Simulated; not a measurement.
# Geometry relaxation of GeH₅O₃F

GeH₅O₃F, computed with RHF/def2-SVP.

The input holds or restrains some coordinates. It belongs to a series of runs on one base structure; here: pulled along the bonds that form and break, towards end A. Figures and captions count atoms from 1; the log counts them from 0 in places.

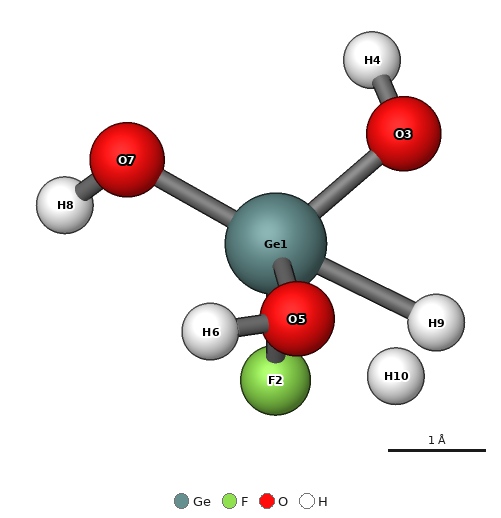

The input geometry (ball-and-stick view, seen at a tilt; atoms are numbered from 1 in the order of the input). Sticks mark near contacts. Bond lengths as drawn: F–Ge 2.03 Å, Ge–H 1.85 Å, Ge–O 1.77 Å and H–O 1.01 Å.

## Input
```yaml
crystal:
  periodic: [false, false, false]
  atoms:
    - { symbol: Ge, position_ang: [0.0, 0.0, 0.0] }
    - { symbol: F, position_ang: [0.0, 0.0, 2.03] }
    - { symbol: O, position_ang: [1.6691, 0.0, -0.5894] }
    - { symbol: H, position_ang: [1.9855, -0.9521, -0.7061] }
    - { symbol: O, position_ang: [-0.8337, 1.4443, -0.5894] }
    - { symbol: H, position_ang: [-1.7915, 1.2136, -0.8118] }
    - { symbol: O, position_ang: [-0.8337, -1.4443, -0.5894] }
    - { symbol: H, position_ang: [-1.2883, -1.91, 0.183] }
    - { symbol: H, position_ang: [0.9702, 1.4632, 0.5833] }
    - { symbol: H, position_ang: [0.7272, 1.0966, 1.5287] }
basis:
  gaussian: { orbitals: def2-SVP }
hamiltonian:
  xc: hf
relax:
  f_tol: 0.15
  max_steps: 25
  restrain:
    - { distance: [0, 8], at: 2.75, k: 30.0 }
    - { distance: [9, 1], at: 2.12, k: 30.0 }
    - { distance: [0, 1], at: 1.68, k: 30.0 }
    - { distance: [9, 8], at: 0.66, k: 30.0 }
output:
  orbitals: {}
```

Launched with:
```bash
dft run input.yaml --threads 2 --pin off --max-ram 3072MiB --backend cpu --events-out ev --progress --plain --runs-dir out
```

## The program's output
```
The last accepted step is kept in [file] (removed where the run ends without a failure and the disk answers)
Engine: dft, aarch64-unknown-linux-gnu
Functional definition: HF
  exchange = exact_x
  correlation = 0
1166 factors; integrals over basis functions are off by at most 3.4e-4 eV
mean field evaluation 1: about -65348.4422 eV, gradient 5.6e1 eV
mean field evaluation 2: about -65348.5013 eV, gradient 5.6e1 eV
mean field evaluation 4: about -65354.2250 eV, gradient 3.2e0 eV
mean field evaluation 8: about -65354.2727 eV, gradient 1.4e-1 eV
mean field -65354.27279980 eV, -2401.7252266756 hartree, gradient 1.4e-5 eV, S^2 0.000000; 0 other end points of the search recorded, 0 dependent functions left out
the calculation of the forces begins
reference -65354.27279980 eV, -2401.7252266756 hartree; 35, 35 occupied and 78, 78 virtual orbitals, 1166 factors
relax step   1: F+E_penalty+E_count = -65354.27279980 eV  Δ(F+E_penalty+E_count) = +0.000e0 eV  max|allowed force component| = 4.618e0 eV/Å  E_restraint = 23.78726595 eV  max|allowed force component, restraints' pulls added| = 2.354e1 eV/Å  Δτ_max = 0.0000 Å  (36 SCF iters, accepted)
  distance Ge 0 - H 8 = 1.8500 Å
  distance H 9 - F 1 = 1.4081 Å
  distance Ge 0 - F 1 = 2.0300 Å
  distance H 9 - H 8 = 1.0427 Å
these checks for a lower state are left out or cut short: starts, cluster_reference, orbital_swaps, neighbouring_geometries, increment
1166 factors; integrals over basis functions are off by at most 3.8e-4 eV
mean field evaluation 16: about -65355.9743 eV, gradient 2.7e-3 eV
mean field -65355.97427716 eV, -2401.7877548151 hartree, gradient 3.2e-5 eV, S^2 0.000000; 0 other end points of the search recorded, 0 dependent functions left out
[... from here on the field's lines of each further geometry are left out, up to the last ...]
relax step   2: F+E_penalty+E_count = -65355.97427716 eV  Δ(F+E_penalty+E_count) = -1.701e0 eV  max|allowed force component| = 3.579e0 eV/Å  E_restraint = 10.98896977 eV  max|allowed force component, restraints' pulls added| = 1.587e1 eV/Å  Δτ_max = 0.1949 Å  (32 SCF iters, accepted)
relax step   3: F+E_penalty+E_count = -65356.83270044 eV  Δ(F+E_penalty+E_count) = -8.584e-1 eV  max|allowed force component| = 5.737e0 eV/Å  E_restraint = 2.92375657 eV  max|allowed force component, restraints' pulls added| = 9.610e0 eV/Å  Δτ_max = 0.1945 Å  (33 SCF iters, accepted)
relax step   4: F+E_penalty+E_count = -65357.46855034 eV  Δ(F+E_penalty+E_count) = -6.358e-1 eV  max|allowed force component| = 4.279e0 eV/Å  E_restraint = 0.41637102 eV  max|allowed force component, restraints' pulls added| = 4.034e0 eV/Å  Δτ_max = 0.1949 Å  (33 SCF iters, accepted)
relax step   5: F+E_penalty+E_count = -65357.86360107 eV  Δ(F+E_penalty+E_count) = -3.951e-1 eV  max|allowed force component| = 1.937e0 eV/Å  E_restraint = 0.06722104 eV  max|allowed force component, restraints' pulls added| = 2.027e0 eV/Å  Δτ_max = 0.1948 Å  (33 SCF iters, accepted)
relax step   6: F+E_penalty+E_count = -65357.95406902 eV  Δ(F+E_penalty+E_count) = -9.047e-2 eV  max|allowed force component| = 1.138e0 eV/Å  E_restraint = 0.04903492 eV  max|allowed force component, restraints' pulls added| = 6.470e-1 eV/Å  Δτ_max = 0.0870 Å  (31 SCF iters, accepted)
relax step   7: F+E_penalty+E_count = -65357.95930350 eV  Δ(F+E_penalty+E_count) = -5.234e-3 eV  max|allowed force component| = 1.157e0 eV/Å  E_restraint = 0.04535602 eV  max|allowed force component, restraints' pulls added| = 1.989e-1 eV/Å  Δτ_max = 0.1852 Å  (32 SCF iters, accepted)
relax step   8: F+E_penalty+E_count = -65357.96125382 eV  Δ(F+E_penalty+E_count) = -1.950e-3 eV  max|allowed force component| = 1.168e0 eV/Å  E_restraint = 0.05064886 eV  max|allowed force component, restraints' pulls added| = 2.685e-1 eV/Å  Δτ_max = 0.1041 Å  (32 SCF iters, rejected (line search))
the calculation of the forces begins
reference -65357.96298760 eV, -2401.8608385757 hartree; 35, 35 occupied and 78, 78 virtual orbitals, 1166 factors
relax step   9: F+E_penalty+E_count = -65357.96298760 eV  Δ(F+E_penalty+E_count) = -3.684e-3 eV  max|allowed force component| = 1.169e0 eV/Å  E_restraint = 0.04392993 eV  max|allowed force component, restraints' pulls added| = 1.325e-1 eV/Å  Δτ_max = 0.0520 Å  (32 SCF iters, accepted)
```

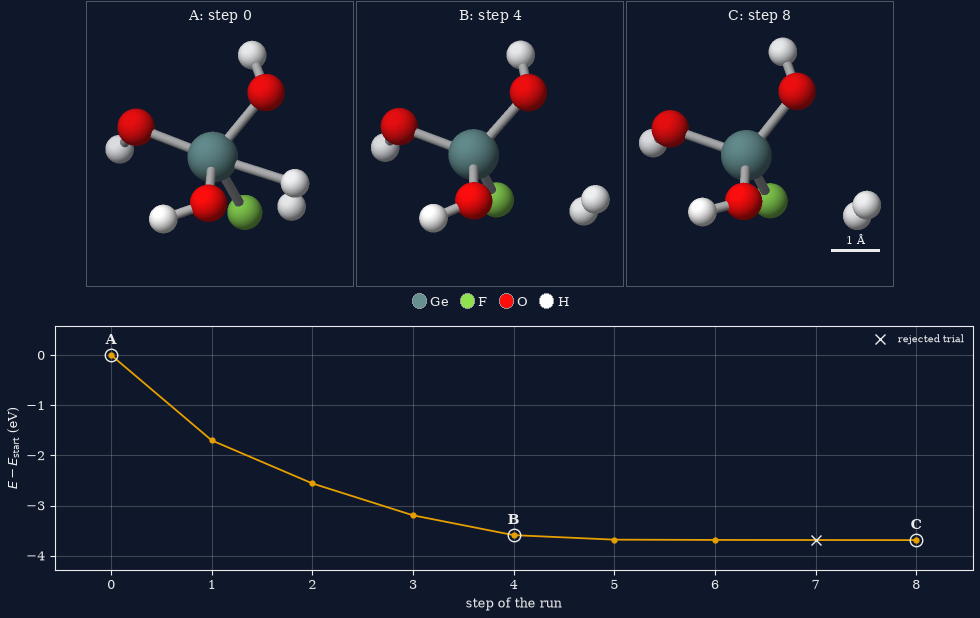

Frames of the restrained relaxation (ball-and-stick view, seen at a tilt) above the curves, on which the letters mark them (the first geometry is step 0 here and step 1 in the log).

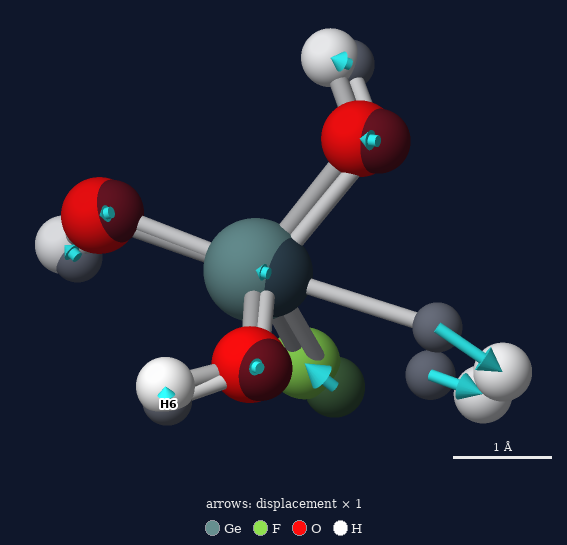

Start (faint) and end (solid) with the displacements as teal arrows, at true length (ball-and-stick view, seen at a tilt). The two geometries are laid on each other by the best rigid fit. The energy falls by 3.690 eV in 8 geometry steps. The largest force component goes from 4.6 to 1.2 eV/Å. The line search rejected the trial step at point 7 (counted from 0) and went back. The atom that moves furthest after the best rigid fit is H9 (0.81 Å). By element the largest moves are H 0.81 Å, F 0.42 Å, O 0.22 Å, Ge 0.15 Å. Distances before and after: Ge1–H9 1.850 → 2.757 Å, Ge1–F2 2.030 → 1.696 Å, H9–H10 1.043 → 0.710 Å, O3–H4 1.010 → 0.946 Å. New bonds form: H9–H10 (1.04 → 0.71 Å). Among the angles that change: Ge1–O7–H8 109.5° → 117.0°, Ge1–O3–H4 109.5° → 116.3°, F2–Ge1–O7 109.5° → 105.3°. (Atoms are counted from 1 in the order of the input.)

```
  distance Ge 0 - H 8 = 2.7567 Å
  distance H 9 - F 1 = 2.1314 Å
  distance Ge 0 - F 1 = 1.6959 Å
  distance H 9 - H 8 = 0.7100 Å
1166 factors; integrals over basis functions are off by at most 7.6e-4 eV
mean field -65357.96298760 eV, -2401.8608385757 hartree, gradient 3.5e-5 eV, S^2 0.000000; 1 other end points of the search recorded, 0 dependent functions left out
the calculation of the forces begins
reference -65357.96298760 eV, -2401.8608385757 hartree; 35, 35 occupied and 78, 78 virtual orbitals, 1166 factors
Total energy: -65357.96298760 eV, -2401.8608385757 hartree
Atom 0 at    -0.078945    -0.133552    -0.012172 Å, force    -0.117839    -0.123956    -0.690749 eV/Å
Atom 1 at    -0.098922    -0.182209     1.682936 Å, force    -0.183114    -0.323586     0.529723 eV/Å
Atom 2 at     1.542713    -0.194489    -0.591383 Å, force     0.031849    -0.048795    -0.006087 eV/Å
Atom 3 at     1.850186    -1.038188    -0.890465 Å, force    -0.015722     0.049934     0.020380 eV/Å
Atom 4 at    -0.878156     1.290816    -0.564023 Å, force    -0.006984    -0.008964     0.013977 eV/Å
Atom 5 at    -1.730399     1.166145    -0.954989 Å, force     0.016762     0.003516     0.005784 eV/Å
Atom 6 at    -0.948562    -1.550623    -0.522787 Å, force    -0.011936    -0.025288     0.092359 eV/Å
Atom 7 at    -1.311774    -2.099771     0.157526 Å, force     0.004591     0.011868    -0.049813 eV/Å
Atom 8 at     1.236747     2.022903     1.091550 Å, force     0.558947     0.995614    -1.084698 eV/Å
Atom 9 at     1.021912     1.630269     1.642708 Å, force    -0.276554    -0.530344     1.169123 eV/Å
Dipole moment:    -0.297728    -0.501795    -0.164481 e Å
```

## Trajectory as extended XYZ (Å, eV, eV/Å), 9 frames, from step=1 to step=9
```
10
Properties=species:S:1:pos:R:3:forces:R:3 step=1 energy=-65354.27280
Ge    0.0000    0.0000    0.0000    1.1154   1.8191   0.9913
F     0.0000    0.0000    2.0300   -1.0225  -1.6318  -2.4665
O     1.6691    0.0000   -0.5894   -0.0171  -4.5538  -0.3786
H     1.9855   -0.9521   -0.7061   -0.6376   2.8704  -0.0240
O    -0.8337    1.4443   -0.5894   -3.4913  -2.2614  -0.3809
H    -1.7915    1.2136   -0.8118    2.7894   0.9646   0.3779
O    -0.8337   -1.4443   -0.5894   -0.9112  -0.5175   3.6752
H    -1.2883   -1.9100    0.1830    1.1885   1.0572  -2.4729
H     0.9702    1.4632    0.5833   -0.2727   0.0571   4.6184
H     0.7272    1.0966    1.5287    1.2592   2.1962  -3.9398
10
Properties=species:S:1:pos:R:3:forces:R:3 step=2 energy=-65355.97428
Ge   -0.0529   -0.0796    0.0203    2.4019   3.5792   1.5904
F    -0.0604   -0.0919    1.9758   -0.9957  -1.5375  -3.5432
O     1.6483   -0.0281   -0.5843   -1.3891  -2.7623   0.3846
H     1.9845   -0.9408   -0.7083   -0.3972   1.6990   0.0018
O    -0.8467    1.4151   -0.5843   -1.5607  -2.4173   0.3477
H    -1.7807    1.2191   -0.8120    1.6684   0.5923   0.2367
O    -0.8479   -1.4641   -0.5773   -1.1890  -1.3695   1.9947
H    -1.2861   -1.9098    0.1730    0.4270   0.1860  -1.4463
H     1.0481    1.5843    0.7145   -0.4182  -0.4127   2.7699
H     0.7985    1.2070    1.4215    1.4526   2.4428  -2.3363
10
Properties=species:S:1:pos:R:3:forces:R:3 step=3 energy=-65356.83270
Ge   -0.1071   -0.1638    0.0447    3.7705   5.7370   0.9623
F    -0.1350   -0.2051    1.8707   -0.5318  -0.8062  -2.8338
O     1.6128   -0.0516   -0.5693   -2.1649  -1.5378   0.8242
H     1.9796   -0.9260   -0.7071   -0.0941   0.6388  -0.0392
O    -0.8498    1.3761   -0.5697   -0.2748  -2.4247   0.8248
H    -1.7656    1.2238   -0.8091    0.6131   0.3181   0.0456
O    -0.8703   -1.4968   -0.5678   -1.4327  -2.2745  -0.0219
H    -1.2916   -1.9218    0.1635   -0.4655  -0.8188  -0.2392
H     1.1314    1.7111    0.8100    0.7809   1.2868  -1.2115
H     0.9004    1.3653    1.3729   -0.2008  -0.1188   1.6886
10
Properties=species:S:1:pos:R:3:forces:R:3 step=4 energy=-65357.46855
Ge   -0.1201   -0.1880    0.0341    2.8476   4.2791  -0.9747
F    -0.1755   -0.2668    1.7545   -0.3141  -0.4788  -0.4558
O     1.5728   -0.0779   -0.5529   -1.6523  -0.8837   0.6232
H     1.9733   -0.9252   -0.7066   -0.0107   0.2049  -0.0370
O    -0.8533    1.3335   -0.5501    0.0119  -1.6942   0.6347
H    -1.7609    1.2219   -0.8080    0.1997   0.1635  -0.0123
O    -0.8986   -1.5413   -0.5672   -0.9647  -1.5453  -0.1607
H    -1.3157   -1.9602    0.1657   -0.4909  -0.8063  -0.0531
H     1.2289    1.8626    0.8845    0.7337   1.1703  -1.0880
H     0.9541    1.4528    1.3847   -0.3603  -0.4094   1.5236
10
Properties=species:S:1:pos:R:3:forces:R:3 step=5 energy=-65357.86360
Ge   -0.1100   -0.1828   -0.0309    1.3047   1.9368  -1.6870
F    -0.1531   -0.2471    1.6518   -0.2553  -0.4121   0.9863
O     1.5461   -0.1294   -0.5986   -0.8212  -0.3023   0.2697
H     1.9576   -0.9711   -0.7263    0.0500   0.0098  -0.0308
O    -0.8702    1.2946   -0.5808    0.0908  -0.8032   0.2692
H    -1.7808    1.2008   -0.8194    0.0057   0.0940  -0.0425
O    -0.9306   -1.5849   -0.5665   -0.3971  -0.5481   0.1703
H    -1.3378   -2.0004    0.1787   -0.2525  -0.4675  -0.1412
H     1.2759    1.9626    0.9994    0.5424   0.8234  -0.8322
H     1.0077    1.5689    1.5316   -0.2674  -0.3310   1.0383
10
Properties=species:S:1:pos:R:3:forces:R:3 step=6 energy=-65357.95407
Ge   -0.0681   -0.1255   -0.0655   -0.4412  -0.6772  -0.4114
F    -0.1153   -0.2241    1.6343   -0.0634  -0.1519   0.4449
O     1.5464   -0.1733   -0.6537    0.0426   0.0631  -0.0373
H     1.9424   -1.0240   -0.7746   -0.0572   0.0219   0.0196
O    -0.8809    1.2937   -0.5995    0.0212   0.0558  -0.0524
H    -1.7849    1.1957   -0.8618    0.0624  -0.0224   0.0116
O    -0.9400   -1.5717   -0.5185    0.0549   0.1470   0.0394
H    -1.3468   -2.0545    0.1903    0.1023   0.1061  -0.1349
H     1.2701    1.9891    1.0820    0.6891   0.9532  -1.0175
H     0.9819    1.6059    1.6059   -0.4106  -0.4955   1.1381
10
Properties=species:S:1:pos:R:3:forces:R:3 step=7 energy=-65357.95930
Ge   -0.0726   -0.1427   -0.0163   -0.0531  -0.1060  -0.3890
F    -0.0973   -0.2071    1.6794   -0.1827  -0.2545   0.5389
O     1.5605   -0.1904   -0.5642   -0.0433  -0.0869  -0.0976
H     1.8504   -1.0110   -0.9348    0.0284   0.0107   0.0149
O    -0.8656    1.2925   -0.5507   -0.0550  -0.0875  -0.0526
H    -1.7062    1.1694   -0.9666    0.0020   0.0319   0.0060
O    -0.9398   -1.5677   -0.5027    0.0119   0.0353  -0.1434
H    -1.3469   -2.0791    0.1809    0.0120  -0.0039   0.0175
H     1.2260    2.0235    1.0869    0.5760   0.9932  -1.0519
H     0.9962    1.6239    1.6270   -0.2962  -0.5324   1.1572
10
Properties=species:S:1:pos:R:3:forces:R:3 step=8 energy=-65357.96125 accepted=F
Ge   -0.0774   -0.1355   -0.0427   -0.0132  -0.0401  -0.6278
F    -0.0890   -0.1673    1.6537   -0.1977  -0.3138   0.5177
O     1.5427   -0.1888   -0.6346   -0.1727   0.1960   0.0911
H     1.8650   -1.0338   -0.9000    0.0705  -0.1732  -0.0417
O    -0.8858    1.2802   -0.6100    0.2358  -0.0503   0.1246
H    -1.7507    1.1522   -0.9624   -0.1683  -0.0160  -0.0694
O    -0.9391   -1.5695   -0.5048    0.0278   0.0353  -0.1532
H    -1.3322   -2.0687    0.1921   -0.0810  -0.1250   0.1132
H     1.2527    1.9781    1.1272    0.6226   0.8821  -1.1222
H     1.0185    1.6642    1.7204   -0.3239  -0.3949   1.1677
10
Properties=species:S:1:pos:R:3:forces:R:3 step=9 energy=-65357.96299
Ge   -0.0789   -0.1336   -0.0122   -0.1178  -0.1240  -0.6907
F    -0.0989   -0.1822    1.6829   -0.1831  -0.3236   0.5297
O     1.5427   -0.1945   -0.5914    0.0319  -0.0488  -0.0061
H     1.8502   -1.0382   -0.8905   -0.0157   0.0499   0.0204
O    -0.8782    1.2908   -0.5640   -0.0070  -0.0090   0.0140
H    -1.7304    1.1661   -0.9550    0.0168   0.0035   0.0058
O    -0.9486   -1.5506   -0.5228   -0.0119  -0.0253   0.0924
H    -1.3118   -2.0998    0.1575    0.0046   0.0119  -0.0498
H     1.2367    2.0229    1.0916    0.5589   0.9956  -1.0847
H     1.0219    1.6303    1.6427   -0.2766  -0.5303   1.1691
```

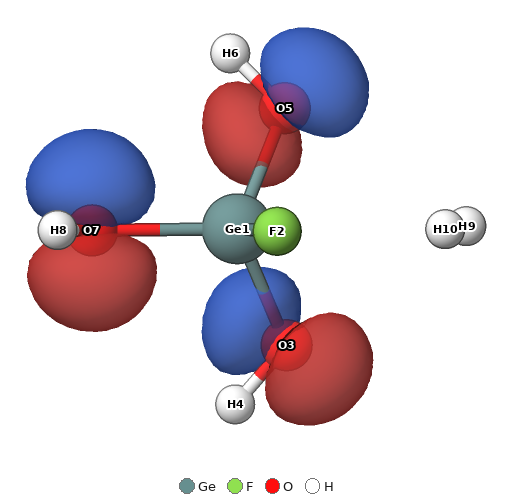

The HOMO at ±0.15 Å⁻³ᐟ² (blue and red are the two phases), seen at a tilt. Its energy is −14.01 eV.

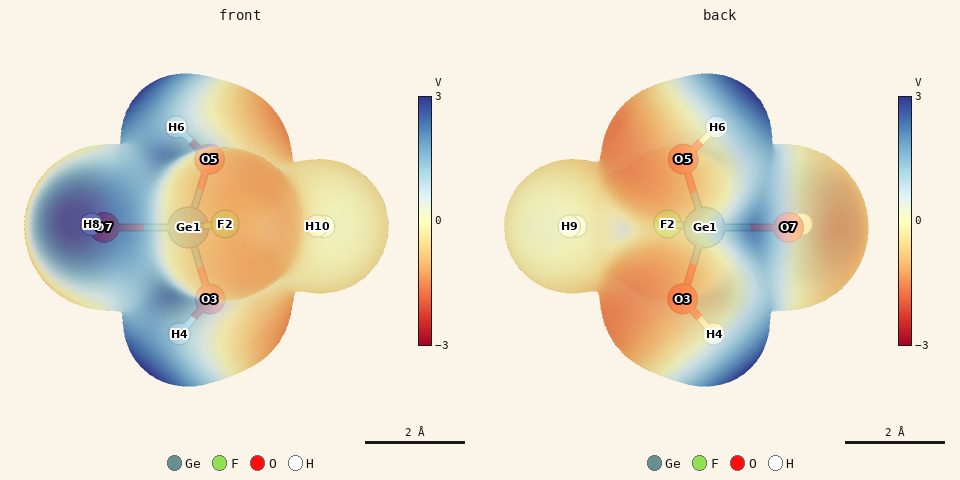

The molecular electrostatic potential painted on the density surface at 0.002 e/bohr³, seen face on and from behind; red is negative and blue positive.

## Results in brief

| quantity | value |
| --- | --- |
| outcome | converged under the restraints of the input |
| total energy | −65357.9630 eV |
| mean-field energy | −65357.9630 eV |
| largest force (length of the vector) at the end, held atoms and coordinates included | 1.575 eV/Å |
| hardware | 2 threads of Arm Neoverse V1, 24 GiB of memory available, shared host |
| wall time | 18 s (CPU time 34 s) |
| peak memory | 0.26 GiB |
